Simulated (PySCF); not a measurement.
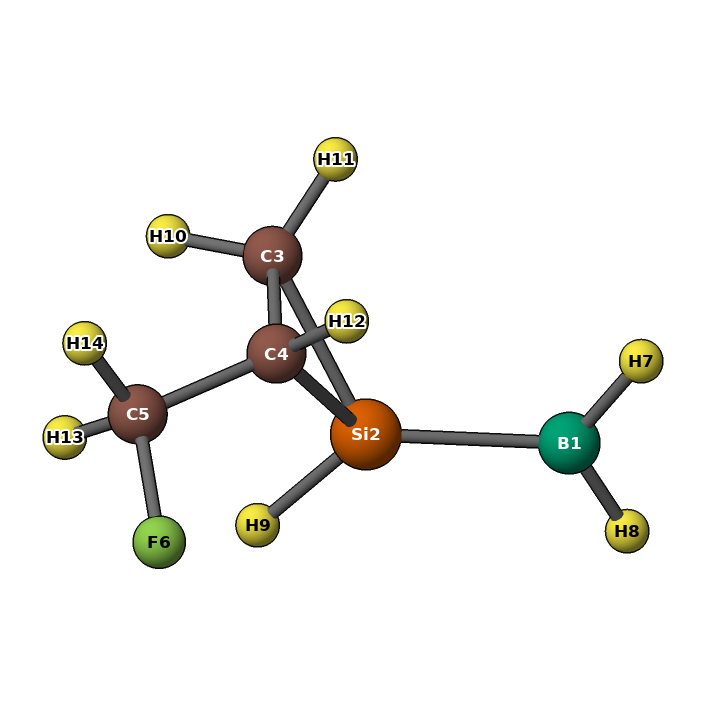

The questions are on isotropic NMR shieldings of the C atoms. The computed structure is the end point of a GFN2-xTB optimisation. No frequency run is at hand to confirm it as a minimum. Properties computed with GIAO PBE0/pcSseg-1 NMR shielding, non-relativistic, gas phase (PySCF 2.14.0).

List the isotropic NMR shieldings of the C atoms.

```json
{"atom": "C3", "σ (ppm)": "168.9"}
{"atom": "C4", "σ (ppm)": "150.3"}
{"atom": "C5", "σ (ppm)": "96.0"}
```

The geometry is semi-empirical. Around B, Si such bond lengths and angles can be off by a tenth of an ångström or more and by several degrees, and values that hang on the shape move with them.

Timing: the PBE0/pcSseg-1 NMR shielding run behind this (14 atoms in its input) needed 17 s of wall time on one thread of Arm Neoverse V2, with a peak memory of 0.7 GiB. The host was shared with other jobs.
